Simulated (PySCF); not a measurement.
## Single-point calculation, with input and output: GeS2

- system: GeS2
- method: RKS-based B3LYP, Ge def2-TZVP, S def2-TZVP; non-relativistic Hamiltonian; density fitting (PySCF 2.14.0)

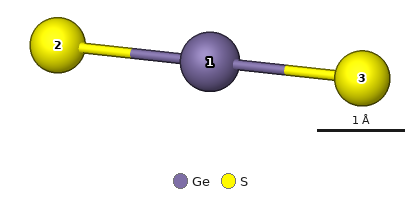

The input geometry (ball-and-stick view, seen at a tilt; atoms are numbered from 1 in the order of the input). Sticks mark near contacts. Bond lengths as drawn: Ge–S 2.05 Å.

Input:
```python
from pyscf import gto, scf, dft
mol = gto.M(atom='''
Ge     0.000000     0.000000     0.000000
S      0.000000     0.000000     2.050000
S      0.000000     0.000000    -2.050000''',
    basis={'Ge': 'def2-TZVP', 'S': 'def2-TZVP'},
    charge=0, spin=0)
mf = dft.RKS(mol, xc='B3LYP')
mf.grids.atom_grid = (50, 194)
aux = {'Ge': 'def2-universal-JKFIT', 'S': 'def2-universal-JKFIT'}
mf = mf.density_fit(auxbasis=aux)
mf.conv_tol = 1e-08
mf.diis_space = 10
mf.max_cycle = 60
mf.init_guess = 'minao'
mf.verbose = 4
mf.kernel()
```

The script is an equivalent of the set-up of the self-consistent field. The run itself was carried out by a driver, which started from the orbitals of the step before it where there was one and computed the further properties.

Command:
```bash
OMP_NUM_THREADS=4 python axn.py task.json out
```

What the program printed:
```
init E= -2873.16995713197
  HOMO = -0.297737421401881  LUMO = -0.130374727828546  gap/eV = 4.55417
cycle= 1 E= -2873.39456505408  delta_E= -0.225  |g|= 0.928  |ddm|= 2.01
  HOMO = -0.242451844758265  LUMO = -0.117078525666982  gap/eV = 3.41158
cycle= 2 E= -2872.84965732143  delta_E= 0.545  |g|=  1.8  |ddm|= 1.91
  HOMO = -0.277523189891401  LUMO = -0.100724480052012  gap/eV = 4.81094
cycle= 3 E= -2873.5178323861  delta_E= -0.668  |g|= 0.212  |ddm|= 1.51
  HOMO = -0.276982823021412  LUMO = -0.109053516889718  gap/eV = 4.56959
cycle= 4 E= -2873.53038648131  delta_E= -0.0126  |g|= 0.0762  |ddm|= 0.259
  HOMO = -0.280355678278606  LUMO = -0.109323856847778  gap/eV = 4.65401
cycle= 5 E= -2873.5323784491  delta_E= -0.00199  |g|= 0.00358  |ddm|= 0.07
  HOMO = -0.279420783455896  LUMO = -0.108219292013207  gap/eV = 4.65863
cycle= 6 E= -2873.53238058291  delta_E= -2.13e-06  |g|= 0.00176  |ddm|= 0.00625
  HOMO = -0.279648356301975  LUMO = -0.108433921004669  gap/eV = 4.65898
cycle= 7 E= -2873.53238127287  delta_E= -6.9e-07  |g|= 9.86e-05  |ddm|= 0.00161
  HOMO = -0.27965015105751  LUMO = -0.108440430771659  gap/eV = 4.65885
cycle= 8 E= -2873.53238127505  delta_E= -2.17e-09  |g|= 1.39e-05  |ddm|= 0.000121
  HOMO = -0.279650683694582  LUMO = -0.108439128515977  gap/eV = 4.65890
Extra cycle  E= -2873.53238127505  delta_E= -3.64e-12  |g|= 1.48e-05  |ddm|= 2.57e-05
converged SCF energy = -2873.53238127505
```

Summary:

```tsv
quantity	value
outcome	converged
SCF energy	−2873.532381 hartree
hardware	4 threads of Intel Xeon (Granite Rapids), 192 GiB of memory available, shared host
wall time	3.8 s (CPU time 14 s)
peak memory	0.38 GiB
```
